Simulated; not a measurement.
# Glassy 83GeO₂-17SiO₂ (mol %): density of states

Glassy 83GeO₂-17SiO₂ (mol %). The cell has 258 atoms. It was melted and quenched with a classical force field, then relaxed with the functional used here. Calculated with the PBE functional (a plane-wave cutoff of 420 eV and the Γ point alone). The curves show what each element contributes.

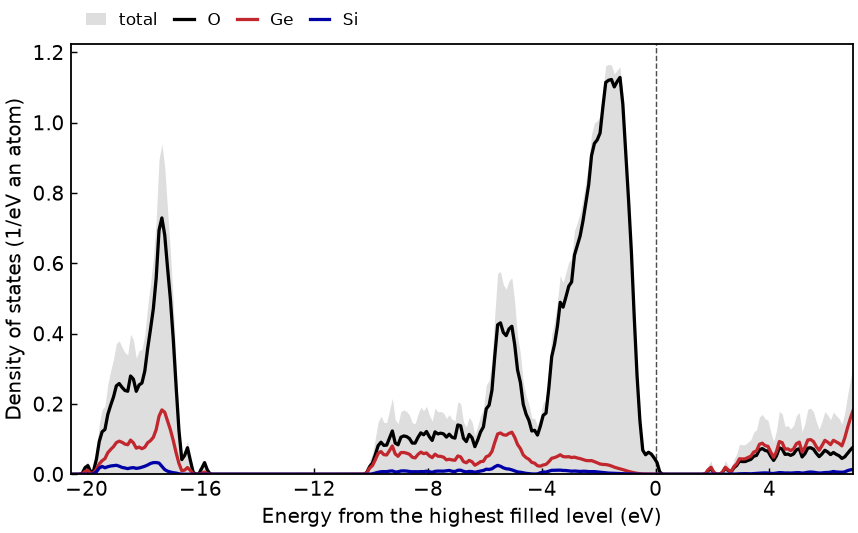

The gap between the highest filled and the lowest empty level is 1.9 eV. Only the Γ point was run; other k-points may narrow this a little. The uppermost 1.5 eV of filled states are almost all O p. PBE as a rule gives too small a gap. Another cell of the same composition would give somewhat different levels, above all at the edges of the gap, where single levels can stand apart from the rest.

The run (SCF and DOS, PBE, Si15Ge71O172, 258 atoms, k-mesh 1×1×1, cutoff 420 eV) took 2.4 min on 16 threads of Arm Neoverse V2, shared host.
